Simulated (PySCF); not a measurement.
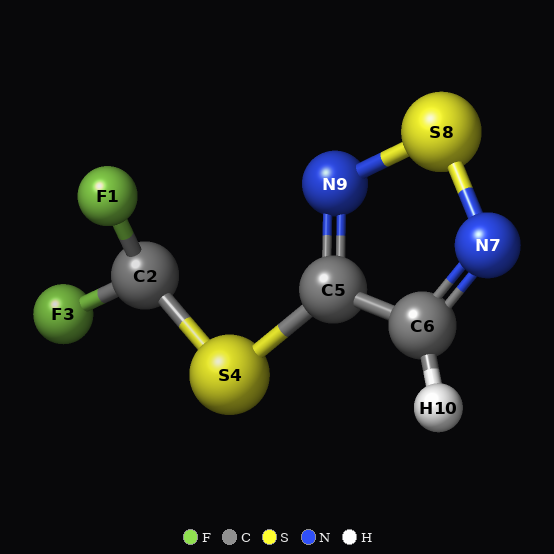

State: neutral, doublet. The computed structure is the end point of a GFN2-xTB optimisation. No frequency run is at hand to confirm it as a minimum. Method: UKS B3LYP, pcH-1 on C F H N S, non-relativistic (PySCF 2.14.0). Fermi-contact and spin-dipolar terms alone, no spin-orbit part.

**Which nucleus has the largest dipolar (anisotropic) hyperfine coupling?**

19F at F1: principal values −214.5, −194.6, 409.1 MHz.

List the isotropic and dipolar parts for the nuclei with the largest dipolar parts, one of each equivalent set.

```csv
atom,isotope,a_iso (MHz),dipolar part (MHz)
F1,19F,256.6,"−214.5, −194.6, 409.1"
F3,19F,186.2,"−208.8, −183.3, 392.1"
C2,13C,473.7,"−72.8, −71.4, 144.2"
S4,33S,4.2,"−19.1, −14.0, 33.1"
C5,13C,12.5,"−3.0, −0.3, 3.4"
S8,33S,0.3,"−1.2, −1.1, 2.3"
N9,14N,1.2,"−1.4, −0.6, 1.9"
H10,1H,0.2,"−1.1, −0.7, 1.9"
```

Cost: the PySCF run behind this (10 atoms in its input) needed 87 s of wall time on one thread of Arm Neoverse V1, with a peak memory of 0.97 GiB. The host was shared, so the time is rough.
